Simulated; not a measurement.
# What Rb3N (model cell, started as BiF3 type) distorts into, part 2 of 3

Aim: this structure of Rb3N (model cell, started as BiF3 type) is to be tested for unstable modes, and one is followed downhill.

DFT PBEsol, scalar-relativistic, plane waves, PAW.

So far, highest frequency on the path or at a solved wavevector (cm⁻¹): step 2 (phonons on a q mesh) 178. Also lowest frequency on the path (cm⁻¹): step 2 -90.1.

The structure was built from a prototype and need not be the compound's stable phase.

### Step 4. The mode frozen in, largest atomic shift 0.6 Å

The atoms are moved along the unstable eigenvector, the largest shift by 0.6 Å, with the cell fixed.

Input file input.yaml:

```yaml
crystal:
  lattice:
    - [0.0, 3.7842650156, 3.7842650156]
    - [3.7842650156, 0.0, 3.7842650156]
    - [3.7842650156, 3.7842650156, 0.0]
  atoms:
    - { symbol: "N", position: [-0.1121126737, 0.0, 0.0] }
    - { symbol: Rb, position: [0.2514997391, 0.25, 0.25] }
    - { symbol: Rb, position: [0.7514997391, 0.75, 0.75] }
    - { symbol: Rb, position: [0.515374251, 0.5, 0.5] }
kpoints:
  mp_grid: { grid: [8, 8, 8] }
hamiltonian:
  xc: pbesol
scf:
  occupations: { method: methfessel_paxton, width: 0.15 }
output:
  forces: true
  stress: true
  eigenvalues: true
```

On the command line:

```sh
$ dft run input.yaml --threads 4 --pin off --max-ram 7168MiB --backend cpu --events-out ev --progress --plain --runs-dir out
```

Numbers of over 12 decimals in the logs are rounded to 6 here.

The log of the run:

```text
[...]
Crystal: 4 atoms, lattice volume = 108.386 Å³
Basis set: ecut = 420 eV, 2085 PW (Γ), exchange–correlation on 72×72×72 points (8 copies of the dense FFT grid, shifted against one another)
Bands: 20, of which v1, the nominal top of the filled ones, is band 16 counted from 1 (15 counted from 0)
Symmetry: 4 space group operations
[...]
k-points: 95 of 512 (time reversal used)
[...]
P = ⅓ Tr σ = 0.9819 GPa (9.819 kbar)
--- Band table (eV; the first three rows and the last of 95) ---
  k-point 0: bands = [... 12 lower, -3.0631, 6.8503, 6.8724, 7.1602, 7.6306, 8.9970, 9.0647, 11.8283]
  k-point 1: bands = [... 12 lower, -3.0035, 6.6148, 6.9710, 7.1150, 8.0216, 9.1829, 9.2834, 11.4438]
  k-point 2: bands = [... 12 lower, -2.9046, 6.5385, 6.9789, 7.0647, 8.7974, 9.6749, 9.7732, 10.8643]
  k-point 94: bands = [... 12 lower, -2.7905, 6.7959, 7.0597, 7.4161, 9.3879, 9.5209, 10.3037, 10.4314]
[key lines of the parts left out:]
SCF converged after 7 iterations
Free energy (F): -10026.261638 eV
Fermi energy:    7.471390 eV
```

The job ended after 2.7 s (4 threads of Intel Xeon 6975P-C (Granite Rapids), shared host; peak memory 0.5 GiB).

This step gave:

```
pressure                         : 0.9819 GPa
gap on the k-mesh                : 0.1739 eV
energy from the undistorted cell : -7.382 meV/atom
```

The energy, extrapolated to zero smearing, is -7.38 meV/atom against the undistorted cell.

The run ends at a pressure of 0.98 GPa, with forces up to 0.14 eV/Å.

### Step 5. Energy along the mode, all amplitudes (two of the runs are shown above)

An imaginary frequency means negative curvature, so the energy should fall and then rise again as anharmonic terms take over.

This step gave:

- depth at the lowest point sampled: 7.382 meV/atom
- largest atomic shift at that point: 0.6 Å

Energy from the parent against largest atomic shift:

```csv
largest atomic shift (Å),energy from the parent (meV/atom)
0.000,0
0.040,-0.083
0.080,-0.33
0.140,-0.986
0.220,-2.31
0.320,-4.39
0.450,-6.89
0.600,-7.38
```

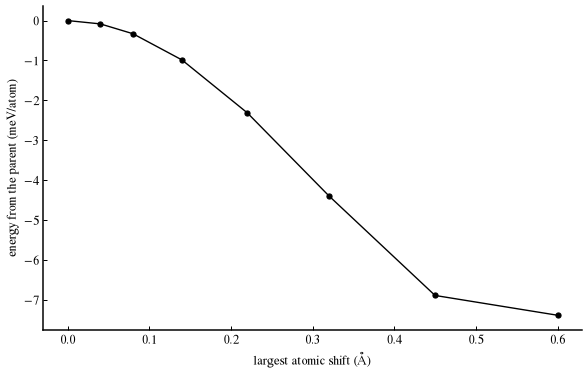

Energy from the parent against largest atomic shift.

Displacement at unit largest shift by atom:

```csv
atom,x (Å),y (Å),z (Å),size
N1,0.000,-0.707,-0.707,1.000
Rb2,0.000,0.009,0.009,0.013
Rb3,0.000,0.009,0.009,0.013
Rb4,0.000,0.097,0.097,0.137
```

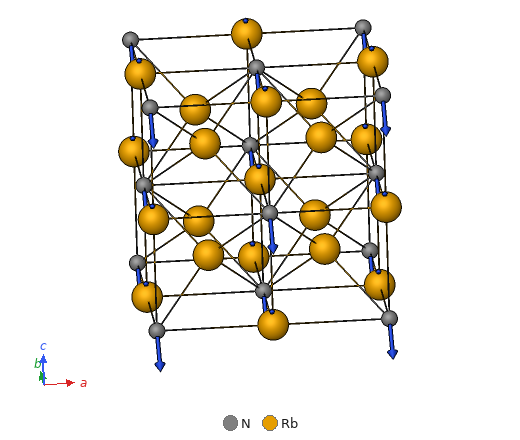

Displacement at unit largest shift as arrows, the longest 1.000 Å. Some periodic images of atoms are drawn too.

The lowest of the steps tried is the last one, at 0.6 Å, 7.38 meV/atom below the parent; the bottom of the well need not coincide with a step.

### Step 6. Relaxation from the frozen mode

Starting from the lowest point found, all atoms and the cell are let go, so that strain and other modes of the same symmetry can join in.

Changes to input.yaml since step 4:

```diff
@@ -20 +20,6 @@
   eigenvalues: true
+relax:
+  adjacent_minimum: "off"
+  f_tol: 0.002
+  max_steps: 120
+  cell: { stress_tol: 0.03 }
```

The log of the run:

```text
[...]
Crystal: 4 atoms, lattice volume = 108.386 Å³
Basis set: ecut = 420 eV, 2085 PW (Γ), exchange–correlation on 72×72×72 points (8 copies of the dense FFT grid, shifted against one another)
Bands: 20, of which v1, the nominal top of the filled ones, is band 16 counted from 1 (15 counted from 0)
Symmetry: 4 space group operations
[...]
k-points: 95 of 512 (time reversal used)
[...]
SCF iter   1: F=—  HF=-10026.340088 eV  |F-HF|=—  |Δ(HF+E_count)|=         —  Δρ=1.81e-2  dr2=6.32e-1  ethr=1.77e-3  ⟨swp⟩=8.8  Hψ=10229  notcnv=0
[...]
SCF iter   7: F=-10026.261638 eV  HF=-10026.261638 eV  |F-HF|=1.45e-9  |Δ(HF+E_count)|=   6.52e-8  S|Δr|=    0.00e0  Δρ=1.76e-6  dr2=2.41e-9  ethr=3.13e-10  ⟨swp⟩=4.9  Hψ=7006  notcnv=0
SCF 1 converged in 7 iterations: F = -10026.261638 eV  dr2 = 2.41e-9
[...]
relax step   1: F+E_penalty+E_count = -10026.26163769 eV  Δ(F+E_penalty+E_count) = +0.000e0 eV  max|allowed force component| = 1.018e-1 eV/Å  Δτ_max = 0.0000 Å  P = +0.982 GPa  Ω = 108.386 Å³  (7 SCF iters, dr2 threshold 1.00e-7 eV, accepted)
Crystal: 4 atoms, lattice volume = 112.621 Å³
Basis set: ecut = 420 eV, 2193 PW (Γ), exchange–correlation on 72×72×72 points (8 copies of the dense FFT grid, shifted against one another)
[...]
SCF iter   7: F=-10026.317885 eV  HF=-10026.317885 eV  |F-HF|=7.34e-9  |Δ(HF+E_count)|=   7.12e-8  S|Δr|=    0.00e0  Δρ=4.68e-6  dr2=5.78e-8  ethr=1.25e-9  ⟨swp⟩=6.0  Hψ=8577  notcnv=0
SCF 2 converged in 7 iterations: F = -10026.317885 eV  dr2 = 5.78e-8
[...]
relax step   2: F+E_penalty+E_count = -10026.31788533 eV  Δ(F+E_penalty+E_count) = -5.625e-2 eV  max|allowed force component| = 6.037e-2 eV/Å  Δτ_max = 0.0761 Å  P = +0.410 GPa  Ω = 112.621 Å³  energy of the carried Pulay correction = -2.292e-3 eV  (7 SCF iters, dr2 threshold 4.00e-7 eV, accepted)
Crystal: 4 atoms, lattice volume = 116.703 Å³
Basis set: ecut = 420 eV, 2277 PW (Γ), exchange–correlation on 72×72×72 points (8 copies of the dense FFT grid, shifted against one another)
[...]
SCF iter   7: F=-10026.425573 eV  HF=-10026.425573 eV  |F-HF|=4.25e-9  |Δ(HF+E_count)|=   4.57e-8  S|Δr|=    0.00e0  Δρ=3.06e-6  dr2=1.15e-8  ethr=1.25e-9  ⟨swp⟩=6.5  Hψ=8943  notcnv=0
SCF 3 converged in 7 iterations: F = -10026.425573 eV  dr2 = 1.15e-8
relax step   3: F+E_penalty+E_count = -10026.42557279 eV  Δ(F+E_penalty+E_count) = -1.077e-1 eV  max|allowed force component| = 1.530e-1 eV/Å  Δτ_max = 0.1329 Å  P = +0.288 GPa  Ω = 116.703 Å³  energy of the carried Pulay correction = -4.420e-3 eV  (7 SCF iters, dr2 threshold 4.00e-7 eV, accepted)
[... from here on, the SCF cycles and remarks between the steps are left out ...]
relax step   4: F+E_penalty+E_count = -10026.57027986 eV  Δ(F+E_penalty+E_count) = -1.447e-1 eV  max|allowed force component| = 6.429e-2 eV/Å  Δτ_max = 0.1754 Å  P = +0.513 GPa  Ω = 119.871 Å³  energy of the carried Pulay correction = -6.019e-3 eV  (7 SCF iters, dr2 threshold 4.00e-7 eV, accepted)
relax step   5: F+E_penalty+E_count = -10026.68822738 eV  Δ(F+E_penalty+E_count) = -1.179e-1 eV  max|allowed force component| = 9.693e-2 eV/Å  Δτ_max = 0.0682 Å  P = +0.342 GPa  Ω = 122.518 Å³  energy of the carried Pulay correction = -7.322e-3 eV  (7 SCF iters, dr2 threshold 4.00e-7 eV, accepted)
relax step   6: F+E_penalty+E_count = -10026.78039329 eV  Δ(F+E_penalty+E_count) = -9.217e-2 eV  max|allowed force component| = 1.105e-1 eV/Å  Δτ_max = 0.1090 Å  P = +0.658 GPa  Ω = 122.371 Å³  energy of the carried Pulay correction = -7.251e-3 eV  (6 SCF iters, dr2 threshold 4.00e-7 eV, accepted)
relax step   7: F+E_penalty+E_count = -10026.85171314 eV  Δ(F+E_penalty+E_count) = -7.132e-2 eV  max|allowed force component| = 2.304e-1 eV/Å  Δτ_max = 0.1376 Å  P = +0.190 GPa  Ω = 123.403 Å³  energy of the carried Pulay correction = -7.751e-3 eV  (6 SCF iters, dr2 threshold 4.00e-7 eV, accepted)
relax step   8: F+E_penalty+E_count = -10026.89710462 eV  Δ(F+E_penalty+E_count) = -4.539e-2 eV  max|allowed force component| = 1.741e-1 eV/Å  Δτ_max = 0.1101 Å  P = +0.709 GPa  Ω = 124.447 Å³  energy of the carried Pulay correction = -8.253e-3 eV  (6 SCF iters, dr2 threshold 4.00e-7 eV, accepted)
relax step   9: F+E_penalty+E_count = -10026.92760894 eV  Δ(F+E_penalty+E_count) = -3.050e-2 eV  max|allowed force component| = 2.294e-2 eV/Å  Δτ_max = 0.0587 Å  P = -0.010 GPa  Ω = 128.492 Å³  energy of the carried Pulay correction = -1.016e-2 eV  (6 SCF iters, dr2 threshold 4.00e-7 eV, accepted)
relax step  10: F+E_penalty+E_count = -10026.92865024 eV  Δ(F+E_penalty+E_count) = -1.041e-3 eV  max|allowed force component| = 4.473e-3 eV/Å  Δτ_max = 0.0127 Å  P = +0.010 GPa  Ω = 128.276 Å³  energy of the carried Pulay correction = -1.006e-2 eV  (6 SCF iters, dr2 threshold 3.29e-8 eV, accepted)
relax step  11: F+E_penalty+E_count = -10026.92862760 eV  Δ(F+E_penalty+E_count) = +2.264e-5 eV  max|allowed force component| = 7.594e-4 eV/Å  Δτ_max = 0.0019 Å  P = -0.004 GPa  Ω = 128.369 Å³  energy of the carried Pulay correction = -1.010e-2 eV  (6 SCF iters, dr2 threshold 1.25e-9 eV, accepted)
relax step  12: F+E_penalty+E_count = -10027.12053873 eV  Δ(F+E_penalty+E_count) = -1.919e-1 eV  max|allowed force component| = 4.553e-3 eV/Å  Δτ_max = 0.0000 Å  P = +1.177 GPa  Ω = 128.369 Å³  stress off target by 1.86e0 GPa  SCF on the basis re-selected at this cell (its energy is not comparable with the rows above)  (9 SCF iters)
relax step  13: F+E_penalty+E_count = -10027.20407444 eV  Δ(F+E_penalty+E_count) = -8.354e-2 eV  max|allowed force component| = 2.483e-2 eV/Å  Δτ_max = 0.0474 Å  P = +0.740 GPa  Ω = 136.965 Å³  energy of the carried Pulay correction = -3.802e-3 eV  (6 SCF iters, dr2 threshold 4.00e-7 eV, accepted)
relax step  14: F+E_penalty+E_count = -10027.26146731 eV  Δ(F+E_penalty+E_count) = -5.739e-2 eV  max|allowed force component| = 1.836e-2 eV/Å  Δτ_max = 0.0342 Å  P = +0.540 GPa  Ω = 143.031 Å³  energy of the carried Pulay correction = -6.318e-3 eV  (7 SCF iters, dr2 threshold 4.00e-7 eV, accepted)
relax step  15: F+E_penalty+E_count = -10027.29552001 eV  Δ(F+E_penalty+E_count) = -3.405e-2 eV  max|allowed force component| = 6.005e-3 eV/Å  Δτ_max = 0.0303 Å  P = +0.294 GPa  Ω = 149.393 Å³  energy of the carried Pulay correction = -8.848e-3 eV  (7 SCF iters, dr2 threshold 4.00e-7 eV, accepted)
relax step  16: F+E_penalty+E_count = -10027.30706191 eV  Δ(F+E_penalty+E_count) = -1.154e-2 eV  max|allowed force component| = 1.329e-2 eV/Å  Δτ_max = 0.0356 Å  P = +0.033 GPa  Ω = 156.734 Å³  energy of the carried Pulay correction = -1.164e-2 eV  (7 SCF iters, dr2 threshold 4.00e-7 eV, accepted)
relax step  17: F+E_penalty+E_count = -10027.30730382 eV  Δ(F+E_penalty+E_count) = -2.419e-4 eV  max|allowed force component| = 3.396e-3 eV/Å  Δτ_max = 0.0070 Å  P = -0.018 GPa  Ω = 157.430 Å³  energy of the carried Pulay correction = -1.190e-2 eV  (7 SCF iters, dr2 threshold 3.22e-8 eV, accepted)
relax step  18: F+E_penalty+E_count = -10027.30770655 eV  Δ(F+E_penalty+E_count) = -4.027e-4 eV  max|allowed force component| = 3.945e-3 eV/Å  Δτ_max = 0.0058 Å  P = +0.017 GPa  Ω = 156.888 Å³  energy of the carried Pulay correction = -1.171e-2 eV  (6 SCF iters, dr2 threshold 1.31e-8 eV, accepted)
relax step  19: F+E_penalty+E_count = -10027.30767332 eV  Δ(F+E_penalty+E_count) = +3.323e-5 eV  max|allowed force component| = 2.171e-4 eV/Å  Δτ_max = 0.0006 Å  P = +0.001 GPa  Ω = 157.015 Å³  energy of the carried Pulay correction = -1.175e-2 eV  (8 SCF iters, dr2 threshold 9.73e-10 eV, accepted)
relax step  20: F+E_penalty+E_count = -10027.36717141 eV  Δ(F+E_penalty+E_count) = -5.950e-2 eV  max|allowed force component| = 1.767e-3 eV/Å  Δτ_max = 0.0000 Å  P = +0.384 GPa  Ω = 157.015 Å³  stress off target by 6.54e-1 GPa  SCF on the basis re-selected at this cell (its energy is not comparable with the rows above)  (9 SCF iters)
relax step  21: F+E_penalty+E_count = -10027.38758375 eV  Δ(F+E_penalty+E_count) = -2.041e-2 eV  max|allowed force component| = 3.882e-3 eV/Å  Δτ_max = 0.0335 Å  P = +0.227 GPa  Ω = 164.938 Å³  energy of the carried Pulay correction = -3.551e-3 eV  (7 SCF iters, dr2 threshold 4.00e-7 eV, accepted)
relax step  22: F+E_penalty+E_count = -10027.39498460 eV  Δ(F+E_penalty+E_count) = -7.401e-3 eV  max|allowed force component| = 5.447e-3 eV/Å  Δτ_max = 0.0332 Å  P = +0.077 GPa  Ω = 173.033 Å³  energy of the carried Pulay correction = -8.630e-3 eV  (7 SCF iters, dr2 threshold 4.00e-7 eV, accepted)
relax step  23: F+E_penalty+E_count = -10027.39362553 eV  Δ(F+E_penalty+E_count) = +1.359e-3 eV  max|allowed force component| = 8.503e-3 eV/Å  Δτ_max = 0.0238 Å  P = +0.002 GPa  Ω = 178.365 Å³  energy of the carried Pulay correction = -1.289e-2 eV  (7 SCF iters, dr2 threshold 8.17e-8 eV, accepted)
relax step  24: F+E_penalty+E_count = -10027.39372505 eV  Δ(F+E_penalty+E_count) = -9.952e-5 eV  max|allowed force component| = 3.941e-3 eV/Å  Δτ_max = 0.0018 Å  P = -0.003 GPa  Ω = 178.330 Å³  energy of the carried Pulay correction = -1.286e-2 eV  (6 SCF iters, dr2 threshold 4.52e-9 eV, accepted)
relax step  25: F+E_penalty+E_count = -10027.39394511 eV  Δ(F+E_penalty+E_count) = -2.201e-4 eV  max|allowed force component| = 4.486e-4 eV/Å  Δτ_max = 0.0021 Å  P = -0.001 GPa  Ω = 178.088 Å³  energy of the carried Pulay correction = -1.266e-2 eV  (8 SCF iters, dr2 threshold 9.71e-10 eV, accepted)
relax step  26: F+E_penalty+E_count = -10027.41219421 eV  Δ(F+E_penalty+E_count) = -1.825e-2 eV  max|allowed force component| = 1.619e-3 eV/Å  Δτ_max = 0.0000 Å  P = +0.047 GPa  Ω = 178.088 Å³  stress off target by 1.32e-1 GPa  SCF on the basis re-selected at this cell (its energy is not comparable with the rows above)  (9 SCF iters)
relax step  27: F+E_penalty+E_count = -10027.41302119 eV  Δ(F+E_penalty+E_count) = -8.270e-4 eV  max|allowed force component| = 8.649e-4 eV/Å  Δτ_max = 0.0113 Å  P = +0.033 GPa  Ω = 180.388 Å³  energy of the carried Pulay correction = -8.172e-4 eV  (7 SCF iters, dr2 threshold 4.38e-8 eV, accepted)
relax step  28: F+E_penalty+E_count = -10027.41261874 eV  Δ(F+E_penalty+E_count) = +4.025e-4 eV  max|allowed force component| = 1.522e-3 eV/Å  Δτ_max = 0.0164 Å  P = +0.004 GPa  Ω = 183.693 Å³  energy of the carried Pulay correction = -2.125e-3 eV  (7 SCF iters, dr2 threshold 1.70e-8 eV, accepted)
relax step  29: F+E_penalty+E_count = -10027.41259279 eV  Δ(F+E_penalty+E_count) = +2.595e-5 eV  max|allowed force component| = 5.010e-4 eV/Å  Δτ_max = 0.0006 Å  P = -0.001 GPa  Ω = 183.773 Å³  energy of the carried Pulay correction = -2.159e-3 eV  (9 SCF iters, accepted)
Basis set: ecut = 420 eV, 3623 PW (Γ), exchange–correlation on 108×108×108 points (8 copies of the dense FFT grid, shifted against one another)
[...]
SCF iter   9: F=-10027.415131 eV  HF=-10027.415131 eV  |F-HF|=1.82e-12  |Δ(HF+E_count)|=  5.46e-12  S|Δr|=    0.00e0  Δρ=8.73e-9  dr2=1.45e-13  ethr=1.00e-12  ⟨swp⟩=6.0  Hψ=8446  notcnv=0
SCF 30 converged in 9 iterations: F = -10027.415131 eV  dr2 = 1.45e-13
relax step  30: F+E_penalty+E_count = -10027.41513124 eV  Δ(F+E_penalty+E_count) = -2.538e-3 eV  max|allowed force component| = 7.377e-4 eV/Å  Δτ_max = 0.0000 Å  P = +0.003 GPa  Ω = 183.773 Å³  stress off target by 2.13e-2 GPa  SCF on the basis re-selected at this cell (its energy is not comparable with the rows above)  (9 SCF iters)
[...]
SCF converged after 9 iterations
[...]
Free energy (F): -10027.415131 eV
[...]
Internal energy: -10027.429333 eV  (E = F + TS)
E sigma→0 (E₀):  -10027.418682 eV
Entropy (-TS):   0.014201 eV (3.550 meV/atom)
Fermi energy:    3.410592 eV
[...]
--- Forces (eV/Å), atoms counted from 1 ---
  atom   1  N     -0.00000000     0.00058376     0.00058376
  atom   2  Rb     0.00073771    -0.00039427    -0.00039427
  atom   3  Rb    -0.00073771    -0.00039427    -0.00039427
  atom   4  Rb     0.00000000     0.00020479     0.00020479
  max |Σ_I F_I| component: 3.78e-9 eV/Å
--- Stress (GPa, compression-positive) ---
        0.021308       0.000000       0.000000
        0.000000      -0.005752      -0.000590
        0.000000      -0.000590      -0.005752
  P = ⅓ Tr σ = 0.0033 GPa (0.033 kbar)
--- Band table (eV; the first three rows and the last of 95) ---
  k-point 0: bands = [... 12 lower, -6.6052, 2.3870, 2.9897, 2.9938, 3.4306, 5.0305, 5.5250, 5.5664]
  k-point 1: bands = [... 12 lower, -6.5553, 2.4378, 3.0607, 3.0811, 3.5001, 5.0680, 5.5999, 5.7181]
  k-point 2: bands = [... 12 lower, -6.5309, 2.6048, 3.1585, 3.1816, 3.7407, 5.2149, 5.8666, 6.1241]
  k-point 94: bands = [... 12 lower, -6.6381, 2.8984, 3.1748, 3.2068, 5.1003, 5.3646, 5.6049, 5.9507]
--- Relaxed structure (26 steps of the walk, 26 accepted, 4 SCFs on fresh bases) ---
  F+E_penalty+E_count = -10027.41513124 eV   max|allowed force component| = 7.377e-4 eV/Å   (the final SCF, on the basis selected at the relaxed cell)
  cell:  # Å, volume = 183.7728 Å³
    - [0, 5.403321, 5.403321]
    - [6.278381, 1.347367, 4.055954]
    - [6.278381, 4.055954, 1.347367]
  atoms:
    - { symbol: N, position: [-0.149591, 0.0, 0.0] }
    - { symbol: Rb, position: [0.127364, 0.359119, 0.359119] }
    - { symbol: Rb, position: [0.845602, 0.640881, 0.640881] }
    - { symbol: Rb, position: [0.582887, 0.5, 0.5] }
```

Run time: 1.9 min. Hardware: 4 threads; peak memory 0.77 GiB.

Relaxation path (22 of 30):

```csv
step,energy less that of the first step (eV),largest force component (eV/Å),pressure (GPa),volume (Å³)
1,0.0000,0.1018,0.98,108.39
2,-0.0562,0.0604,0.41,112.62
4,-0.3086,0.0643,0.51,119.87
5,-0.4266,0.0969,0.34,122.52
7,-0.5901,0.2304,0.19,123.40
8,-0.6355,0.1741,0.71,124.45
9,-0.6660,0.0229,-0.01,128.49
11,-0.6670,0.0008,0.00,128.37
12*,-0.8589,0.0046,1.18,128.37
13,-0.9424,0.0248,0.74,136.97
15,-1.0339,0.0060,0.29,149.39
16,-1.0454,0.0133,0.03,156.73
18,-1.0461,0.0039,0.02,156.89
19,-1.0460,0.0002,0.00,157.02
20*,-1.1055,0.0018,0.38,157.02
22,-1.1333,0.0054,0.08,173.03
23,-1.1320,0.0085,0.00,178.36
24,-1.1321,0.0039,0.00,178.33
26*,-1.1506,0.0016,0.05,178.09
27,-1.1514,0.0009,0.03,180.39
29,-1.1510,0.0005,0.00,183.77
30*,-1.1535,0.0007,0.00,183.77
```

Relaxation steps marked * repeat the geometry before them on a plane-wave basis chosen anew for their cell, so energy and pressure can jump there. Other such steps can lie between the rows shown.

Forces are held to the 4 operations that the run works with; a distortion that breaks them can't arise in this run.

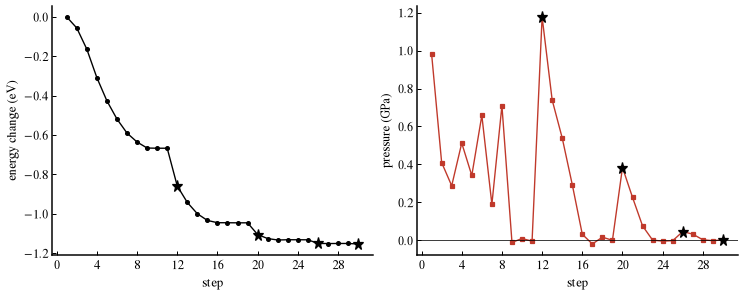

Energy and pressure along the relaxation. Stars mark steps on a basis chosen anew.

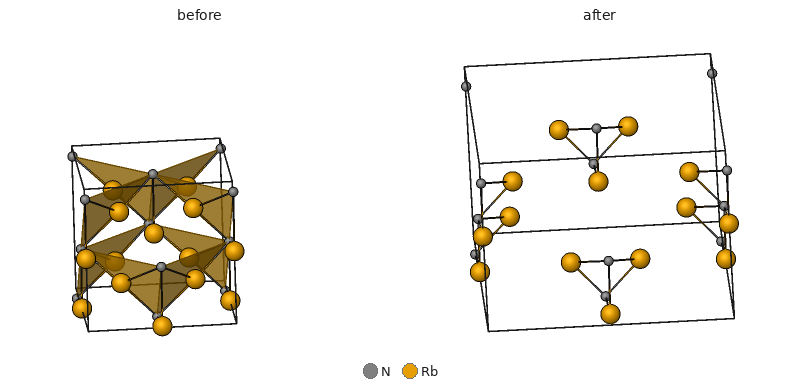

The structure before and after the relaxation, drawn at the same scale. Bonds to atoms that aren't drawn are left out.

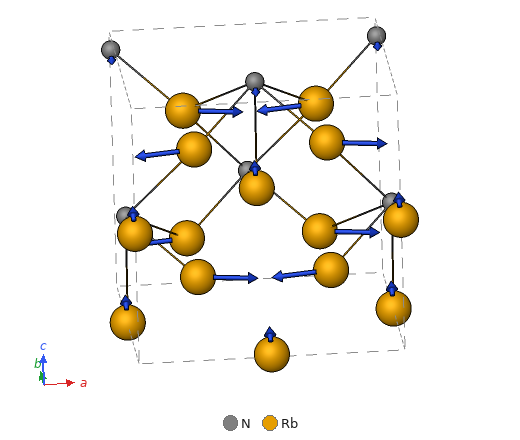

Displacements in the relaxation, scaled, measured against the changing cell; the longest in the cell stands for 1.37 Å. Bonds to atoms that aren't drawn are left out. Some periodic images of atoms are drawn too.

```csv
cell as run,before,after,change
a (Å),5.352,7.641,+42.8 %
b (Å),5.352,7.595,+41.9 %
c (Å),5.352,7.595,+41.9 %
α (°),60.00,29.21,-51.3 %
β (°),60.00,59.80,-0.3 %
γ (°),60.00,59.80,-0.3 %
volume (Å³/atom),27.10,45.94,+69.6 %
```

The atoms that moved most (Å, as changes of fractional coordinates times the final cell):

```csv
atom,dx,dy,dz,length
Rb2,1.370,-0.081,-0.081,1.375
Rb3,-1.370,-0.081,-0.081,1.375
Rb4,0.000,0.365,0.365,0.516
N1,0.000,-0.203,-0.203,0.286
```

Final coordinates:

```
N Rb
1.0
     0.00000    5.40332    5.40332
     6.27838    1.34737    4.05595
     6.27838    4.05595    1.34737
N Rb
1 3
Direct
  0.85041 0.00000 0.00000
  0.12736 0.35912 0.35912
  0.84560 0.64088 0.64088
  0.58289 0.50000 0.50000
```

This step gave:

```yaml
pressure: 0.003268 GPa
volume_per_atom: 45.94 Å³
gap_on_the_k_mesh: 0 eV
```

The distorted start has space group Imm2; the relaxation ends in Imm2.

(Continued in part 3 of 3.)

[Logs are printed without paths, hosts, clocks, repeated set-up lines and the standing remarks that a program may print on its own settings, such as how far it seeks lower states.]

[Hosts, paths, dates, database ids (printed as entryN), source tags and the programs' standing remarks are cut or masked in the printed files.]
